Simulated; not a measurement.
# Calculations on CH$_{8}$AlP

### Relaxation

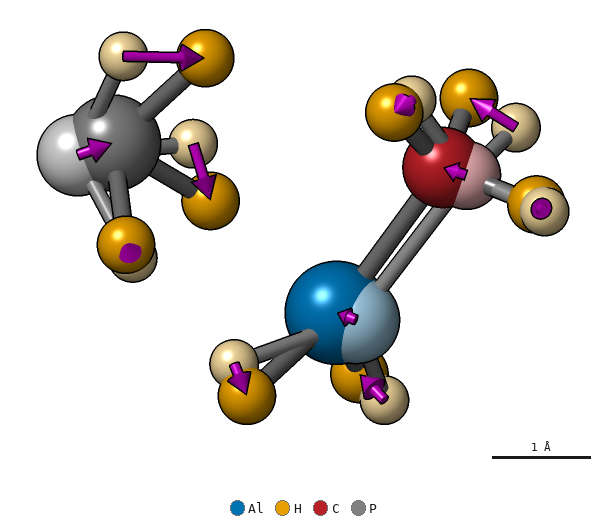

A relaxation of CH8AlP. The starting structure is drawn faded, the final one solid; purple arrows show the displacements, at their true length. The two geometries are superimposed by the best rigid fit.

Style: ball-and-stick. Shown at a tilt.

The run was meant to prepare an end point of a later path (reaction) calculation, from a guessed geometry; whether the relaxed structure still is that end point isn't judged here.

Level of theory: RKS LDA/6-31G*. Set-up: no spin polarisation; force threshold 0.03 eV/Å; at most 50 steps.

> Atoms of which element are displaced furthest, and by how much?

Hydrogen: up to 0.86 Å, against 0.38 Å for phosphorus.

> What did the optimiser do to the structure, and how much energy did it gain?

Over 14 accepted moves (15 points after the start) the energy falls by 0.171 eV. Largest force component: 0.43 eV/Å at the start, 0.0068 eV/Å at the end. The line search rejected the trial step at point 5 of the run, counted from 0. The atom that moves furthest after the best rigid fit is an H atom (0.86 Å). By element the largest moves are H 0.86 Å, P 0.38 Å, C 0.25 Å, Al 0.22 Å. Among the contacts that change: Al–P 3.471 → 3.023 Å, Al–H 2.381 → 2.263 Å, Al–H 1.575 → 1.614 Å, H–P 1.438 → 1.454 Å. Cost: 12 s on 2 threads of AMD EPYC 7B13 (Zen 3), with other jobs on the host, peak memory 0.15 GiB.

### Relaxation

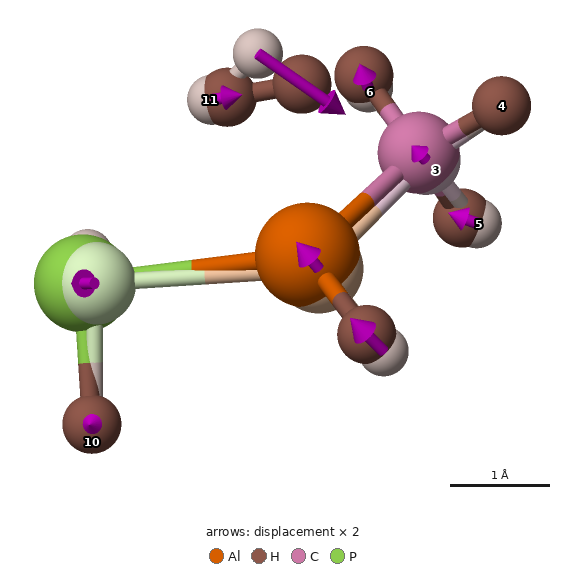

This is a relaxation of CH₈AlP. The starting structure is drawn faded, the final one solid; purple arrows show the displacements, magnified 2 times. The two geometries are superimposed by the best rigid fit.

A ball-and-stick model, seen from a free direction.

The run was meant to prepare an end point of a later path (reaction) calculation, from a guessed geometry; whether the relaxed structure still is that end point isn't judged here.

All numbers below come from RKS LDA/6-31G*.

Input
```yaml
crystal:
  periodic: [false, false, false]
  atoms:
    - { symbol: Al, position_ang: [0.174194, 0.861794, -0.311657] }
    - { symbol: H, position_ang: [-0.033274, -0.548339, 2.047558] }
    - { symbol: C, position_ang: [1.790049, -0.114867, -0.785104] }
    - { symbol: H, position_ang: [1.616697, -1.206486, -0.793199] }
    - { symbol: H, position_ang: [2.103188, 0.163746, -1.810325] }
    - { symbol: H, position_ang: [2.642358, 0.09945, -0.116305] }
    - { symbol: H, position_ang: [-1.265761, 0.411669, -0.867813] }
    - { symbol: P, position_ang: [0.145693, 2.651566, 1.120061] }
    - { symbol: H, position_ang: [1.497745, 3.067878, 0.854574] }
    - { symbol: H, position_ang: [-0.429931, 3.551185, 0.152024] }
    - { symbol: H, position_ang: [-0.040355, 0.171704, 1.967586] }
basis:
  gaussian: { orbitals: "6-31G*" }
hamiltonian:
  xc: lda
relax:
  f_tol: 0.03
  max_steps: 50
output:
  orbitals: {}
```

Launched with:
```bash
dft run input.yaml --threads 2 --pin off --max-ram 3072MiB --backend cpu --events-out ev --progress --plain --runs-dir out
```

### Which element moves most?

Hydrogen: up to 0.56 Å, against 0.22 Å for phosphorus.

### What did the optimiser do to the structure, and how much energy did it gain?

The largest move after the best rigid fit is that of H2, 0.56 Å. Largest moves by element: H 0.56 Å, P 0.22 Å, Al 0.20 Å, C 0.12 Å. Some distances before and after: Al1–H2 2.756 → 2.199 Å, Al1–H11 2.391 → 2.180 Å, H2–H11 0.725 → 0.778 Å, Al1–P8 2.292 → 2.340 Å. After 11 geometry steps the energy has fallen by 13.5 kJ/mol. Largest force component: 1.9 eV/Å at the start, 0.029 eV/Å at the end.

Limits of the set-up: the start holds two separate molecules, 2.4 Å apart at their closest, whose relative position is a soft coordinate and is computed without a dispersion correction.

### Path

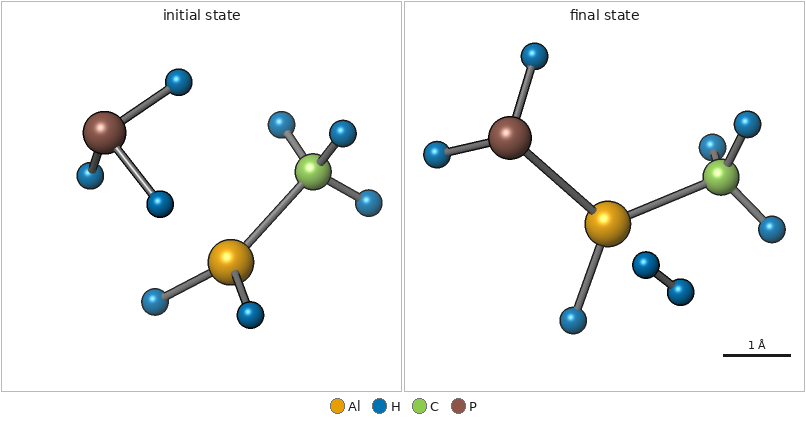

The two relaxed end points of a path for CH$_{8}$AlP. Style: ball-and-stick. Shown at a tilt.

Theory: RKS LDA/6-31G* in the program.

Run with 7 movable images; climbing image; force threshold 0.05 eV/Å; iteration limit 60.

Start:
```xyz
11

Al    0.0226    0.0321    0.0628
H    -0.2658   -0.7114    1.4660
C     1.8224    0.0565   -0.6896
H     2.0192   -0.8851   -1.2397
H     1.9658    0.8813   -1.4116
H     2.6026    0.1351    0.0900
H    -1.2570    0.4445   -0.8244
P     0.2199    2.7760    1.3168
H     1.5080    2.4769    0.7542
H    -0.4804    2.4716    0.0918
H     0.0432    1.4319    1.8411
```

End:
```xyz
11

Al    0.1859    0.8119   -0.1361
H    -0.0204   -0.7246    1.4240
C     1.8585   -0.0413   -0.6621
H     1.7479   -1.1345   -0.7917
H     2.1931    0.3628   -1.6384
H     2.6782    0.1417    0.0578
H    -1.2363    0.2972   -0.6770
P     0.1549    2.7491    1.1770
H     1.3820    3.2600    0.6234
H    -0.6756    3.4567    0.2384
H    -0.0675   -0.0696    1.8421
```

Predict the minimum-energy path and its barrier.

Answer. Forward barrier 50.9 kJ/mol, backward barrier 74.9 kJ/mol, with image 3 at the top; the reaction energy is −24.1 kJ/mol. Breaking: Al1–H2 (1.61 → 1.72 at the top → 2.20 Å), P8–H11 (1.45 → 1.77 at the top → 2.90 Å). Forming: Al1–P8 (3.02 → 2.61 at the top → 2.34 Å), H2–H11 (2.20 → 1.14 at the top → 0.78 Å). The band is converged. At the top, the vibrational analysis gives one imaginary mode (912i cm⁻¹), as a transition state must have.

Energies of the converged images:

```
image  path (Å)  E (kJ/mol)
    0      0.00         0.0
    1      0.42         1.6
    2      0.85        20.2
    3      1.27        50.9
    4      1.68        19.9
    5      2.08       -10.5
    6      2.49       -21.3
    7      2.89       -23.6
    8      3.30       -24.1
```

The geometry at the top of the path:

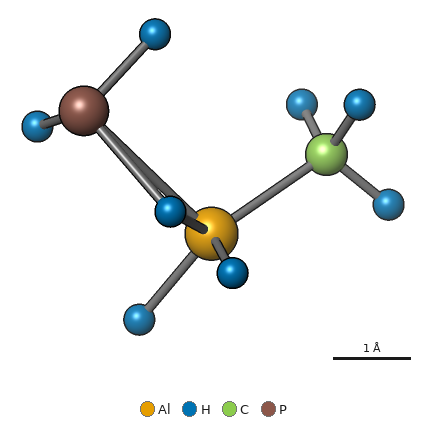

Cost: 79 s on 2 threads of AMD EPYC 7B13 (Zen 3), with other jobs on the host, peak memory 0.13 GiB.
